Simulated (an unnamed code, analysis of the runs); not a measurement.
# Scatterers in a linear Pb chain, part 5 of 5

Aim: how strongly do single defects scatter electrons in this chain?

unnamed code; DFT PBE, plane waves, PAW; relaxation of a chain's period (the session's first sound run).

So far, conductance of the junction (G₀): step 5 (the open system, defect one Pb replaced by Re) 2.24; step 8 (transmission between the leads, defect one Pb replaced by Y) 1.35.

## 9. Conductance and thermopower from T(E)

This step: Landauer integrals over the computed T(E), interpolated linearly between its energies (analysis of the runs above).

This step gave:

```yaml
conductance_at_300_k_interpolated_from_t_e: 1.349 G₀
thermopower_at_300_k: 23.91 μV/K
lorenz_number_over_l0: 0.9736
spin_polarisation_of_the_transmission: 26.46 %
```

T(E) held rigid; rough near sharp steps of T(E). Table of conductance at 300 K by shift of the leads' level:

```tsv
shift of the leads' level (eV)	conductance at 300 K (G₀)
-1.50	0.920
-1.25	0.925
-1.00	0.898
-0.75	0.856
-0.50	1.59
-0.25	2.20
0.00	1.35
0.25	1.13
0.50	1.04
0.75	1.74
1.00	2.18
1.25	2.12
1.50	1.56
```

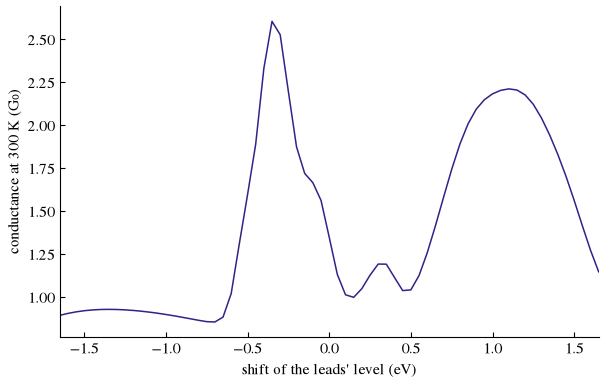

Conductance at 300 K against shift of the leads' level.

T(E) held rigid; rough near sharp steps of T(E). The thermopower at 300 K by shift of the leads' level:

```tsv
shift of the leads' level (eV)	thermopower at 300 K (μV/K)
-1.50	-0.898
-1.25	0.438
-1.00	1.22
-0.75	0.718
-0.50	-25.1
-0.25	22.2
0.00	23.9
0.25	-9.31
0.50	-6.34
0.75	-13.0
1.00	-1.83
1.25	4.65
1.50	13.5
```

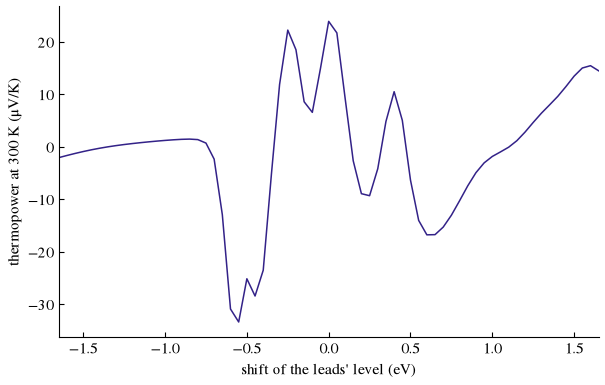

Thermopower at 300 K, plotted against shift of the leads' level.

The two levels move by half the bias each and T(E) is held rigid. Current from the zero-bias T(E) against bias:

```tsv
bias (V)	current from the zero-bias T(E) (μA)
0.000	0
0.100	10.4
0.200	20.9
0.300	31.3
0.400	42.1
0.500	54.2
0.600	67.9
0.700	82.6
0.800	96.7
0.900	109
1.000	120
1.100	130
1.200	139
1.300	147
1.400	157
1.500	166
1.600	177
1.700	188
1.800	199
1.900	211
2.000	222
```

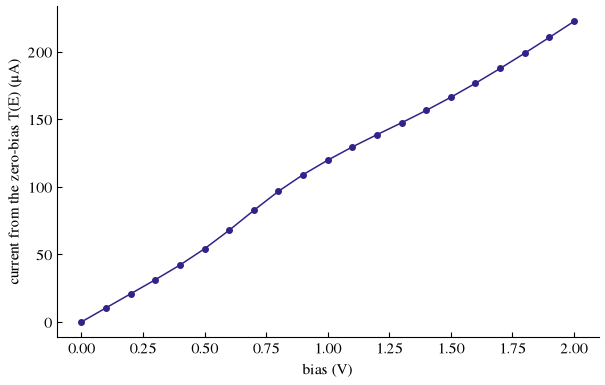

Current from the zero-bias T(E) against bias.

The thermopower is 23.9 μV/K. The Lorenz ratio is 0.97, where the Wiedemann-Franz law gives 1. Moving the level by up to 0.1 eV either way gives 6.6 to 24 μV/K.

## 10. A repeat with changed settings

This step: DFT scan0x, plane waves, PAW; transmission of a junction in a chain; changed: hamiltonian.xc = "scan0x", scf.max_iter = 60 (unnamed code).

System of this step: linear Pb chain, one Pb replaced by Re. The cell holds 12 atoms: 11 Pb and 1 Re. Its edges and angles: a = 7.500 Å, b = 7.500 Å, c = 35.119 Å, α = 90.0°, β = 90.0°, γ = 90.0°. Regions: held atoms, 7 atoms (7 Pb); free atoms, 5 atoms (4 Pb and 1 Re). Vacuum lies along a and b. The structure's axis is c.

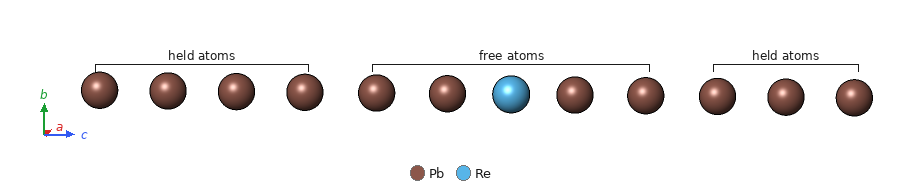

The cell of this step (lead brown, rhenium blue).

The input of the transmission run (one Pb replaced by Re) is made doubtful on purpose.

Input file input.yaml:

```yaml
crystal:
  lattice:
    - [7.5, 0.0, 0.0]
    - [0.0, 7.5, 0.0]
    - [0.0, 0.0, 35.1187947793]
  atoms:
    - { symbol: Pb, position: [0.5, 0.5, 0.0] }
    - { symbol: Pb, position: [0.5, 0.5, 0.083119772] }
    - { symbol: Pb, position: [0.5, 0.5, 0.166239545] }
    - { symbol: Pb, position: [0.5, 0.5, 0.249359317] }
    - { symbol: Pb, position: [0.5, 0.5, 0.336554036], spin: 0.1 }
    - { symbol: Pb, position: [0.5, 0.5, 0.4225538228], spin: -0.09 }
    - { symbol: Re, position: [0.5, 0.5, 0.5], spin: 2.55 }
    - { symbol: Pb, position: [0.5, 0.5, 0.5774461772], spin: -0.09 }
    - { symbol: Pb, position: [0.5, 0.5, 0.663445964], spin: 0.1 }
    - { symbol: Pb, position: [0.5, 0.5, 0.750640683] }
    - { symbol: Pb, position: [0.5, 0.5, 0.833760455] }
    - { symbol: Pb, position: [0.5, 0.5, 0.916880228] }
magnetization:
  spin_polarized: true
kpoints:
  mp_grid: { grid: [1, 1, 4] }
scf:
  occupations: { method: fermi_dirac, width: 0.05 }
  max_iter: 60
hamiltonian:
  xc: scan0x
output:
  transmission:
    e_range: [-2, 2]
    de: 0.035
    kmesh: [1, 1]
    reduced_basis: true
    leads: [[11, 0]]
  dos: { projected: true, e_range: [-4, 3] }
  write_potential: true
  write_density: true
  volumetric_format: npy
```

Command:

```
$ dft run input.yaml --threads 4 --pin off --max-ram 8192MiB --backend cpu --events-out ev --progress --plain --runs-dir out
```

The log of the run:

```text
Error: YAML parse error: error: line 27 column 7: hamiltonian.xc: unknown variant `scan0x`, expected one of `lda`, `lda-pw`, `pw92`, `pbe`, `pbesol`, `rpbe`, `revpbe`, `blyp`, `pbe0`, `revpbe0`, `b3lyp`, `b3lyp5`, `hse06`, `wpbeh`, `hiss`, `lc_wpbe`, `cam_b3lyp`, `hf`, `r2scan`, `r2scanh`, `r2scan0`, `r2scan50`
  --> <input>:27:7
   |
25 |   max_iter: 60
26 | hamiltonian:
27 |   xc: scan0x
   |       ^ hamiltonian.xc: unknown variant `scan0x`, expected one of `lda`, `lda-pw`, `pw92`, `pbe`, `pbesol`, `rpbe`, `revpbe`, `blyp`, `pbe0`, `revpbe0`, `b3lyp`, `b3lyp5`, `hse06`, `wpbeh`, `hiss`, `lc_wpbe`, `cam_b3lyp`, `hf`, `r2scan`, `r2scanh`, `r2scan0`, `r2scan50`
28 | output:
29 |   transmission:
   |
```

The job ended after 0.02 s (4 threads of Intel Xeon Platinum 8375C at 2.90GHz (Ice Lake), shared host; peak memory 0.03 GiB).

The program refused the input before any cycle.

The program's message: “Error: YAML parse error: error: line 27 column 7: hamiltonian.xc: unknown variant `scan0x`, expected one of `lda`, `lda-pw`, `pw92`, `pbe`, `pbesol`, `rpbe`, `revpbe`, `blyp`, `pbe0`, `revpbe0`, `b3ly …”

The change that led to it: hamiltonian.xc = "scan0x".

## 11. Results

* conductance of the perfect wire: 3.00 G₀
* conductance, one Pb replaced by Re: 2.24 G₀
* thermopower, one Pb replaced by Re: 3.29 μV/K
* conductance, one Pb replaced by Y: 1.35 G₀ (one error term of 136 %, so a rough value at best)
* thermopower, one Pb replaced by Y: 23.9 μV/K (rough, as the conductance is)
* spin polarisation of T at the Fermi level, one Pb replaced by Y: 26.5 %

In words: The lowest conductance comes with one Pb replaced by Y (1.35 G₀) and the highest with one Pb replaced by Re (2.24 G₀); the error terms are large enough to blur that order. With one Pb replaced by Re, 75 % of the conductance of that run's own lead (3.00 G₀) is left. With one Pb replaced by Y, 45 % of the conductance of that run's own lead (3.00 G₀) is left. Transport is coherent and elastic here: the atoms are frozen, so scattering by vibrations plays no part. Spin-orbit coupling is left out, which matters for the bands of heavy atoms. No search over magnetic orders was made; another may lie lower. In 2 runs the program finds the step of the lead's Hamiltonian too large, so longer leads may change the transmission. One term of the program's error estimate for a conductance, of a junction or of the perfect wire, reaches 136 % in this session. The lead's cell of one atom keeps the chain straight and evenly spaced; a zigzag or dimerised form may lie lower.

[Logs are printed without paths, hosts, clocks, repeated set-up lines and the standing remarks that a program may print on its own settings, such as how far it seeks lower states.]

[Hosts, paths, dates, database ids (printed as entryN), source tags and the programs' standing remarks are cut or masked in the printed files.]
